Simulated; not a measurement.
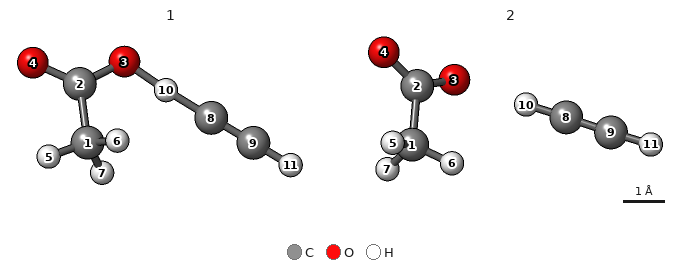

Two geometries of C4H5O2 (charge −1), drawn at one scale. One is the start of a relaxation, the other its converged end. The picture is a ball-and-stick view, seen at a tilt.

Theory: UKS B3LYP/STO-3G. (collinear spin; force threshold 0.02 eV/Å; at most 40 steps)

> Which geometry has the lower energy?

Structure 1 is the relaxed one. The run prepares the start of a later molecular dynamics calculation, from a guessed geometry. After 23 accepted moves (30 points after the start) the energy has fallen by 33.3 kcal/mol. The largest force component goes from 5.1 to 0.01 eV/Å. The line search rejected the trial steps at points 10, 16, 17, 19, 20, 28, 29 of the run, counted from 0. The forces were under the threshold at step 15 (counted from 0), but the run went on from there. The atom that moves furthest after the best rigid fit is H7 (1.35 Å). By element the largest moves are H 1.35 Å, O 0.58 Å, C 0.52 Å. Some distances before and after: O3–H10 1.888 → 1.254 Å, C8–H10 1.066 → 1.317 Å, C2–O3 1.244 → 1.343 Å, C1–C2 1.580 → 1.621 Å. New bonds form: O3–H10 (1.89 → 1.25 Å). Bond angles that change, for instance: O3–C2–O4 128.3° → 125.1°, C2–C1–H7 108.5° → 111.0°, C1–C2–O4 116.2° → 118.6°. Among other motions, groups turn about C1–C2 by about 25°.

Limits of the set-up: STO-3G is a minimal basis, so the numbers are rough.

The B3LYP/STO-3G relaxation behind this (11 atoms in its input) took 1.8 min (wall time) on one thread of Arm Neoverse V1, with a peak memory of 0.13 GiB. Command: `dft run input.yaml --threads 1 --pin off --max-ram 2048MiB --backend cpu --events-out ev --progress --plain --runs-dir out`. The host was shared, so the time is rough. The program was a development build.
